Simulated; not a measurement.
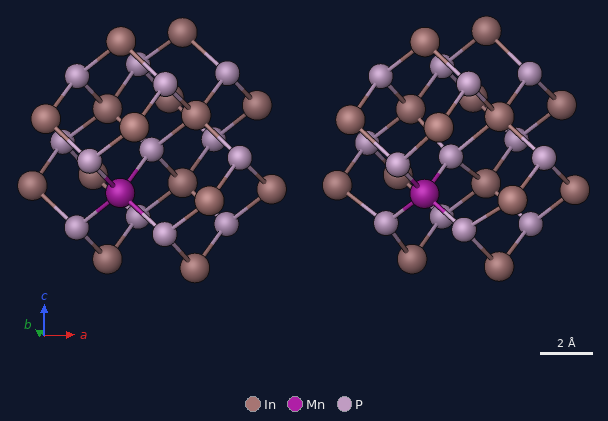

Two geometries of a defect cell of composition In$_{31}$MnP$_{32}$ (cell charge +4), drawn at one scale. One is the start of a relaxation, the other its converged end. A ball-and-stick model of the atoms within 5.8 Å of the atom that moves most (axes of the cell of the calculation (origin shifted)), seen slightly off an axis.

Theory: DFT, PBEsol, PAW, plane waves. Settings: plane-wave cutoff 420 eV; k-point mesh 1 × 1 × 1; mesh shifted by (0.25, 0.25, 0.25); collinear spin; atoms relaxed in a fixed cell; force threshold 0.03 eV/Å; at most 80 steps.

Which of the two is the end point?

Answer. The right one is the relaxed one. The atoms of the start lie slightly off their symmetric places, so part of the fall in energy undoes that. Over 5 geometry steps the energy falls by 1.071 eV per cell of the calculation. Largest force component: 0.81 eV/Å at the start, 0.017 eV/Å at the end. A P atom moves most: 0.39 Å along [−1 −1 −1]. Largest moves by element: P 0.39 Å, In 0.07 Å, Mn 0.04 Å. The cell stays as it was. Some distances before and after: Mn–P 2.553 → 2.191 Å, Mn–P 2.568 → 2.231 Å, Mn–P 2.524 → 2.232 Å, In–P 2.531 → 2.687 Å. Bond angles that change, for instance: In–P–In 109.9° → 101.9°, In–P–Mn 108.8° → 116.2°, P–In–P 108.7° → 115.6°. The program noted that the starting moments weren't kept. Cost: 14 s on 1 × NVIDIA GB200 with 8 threads of Arm Neoverse-V2, peak memory 2.1 GiB.

Limits of the set-up: the cell is charged, on a uniform background, and energies carry no finite-size correction.
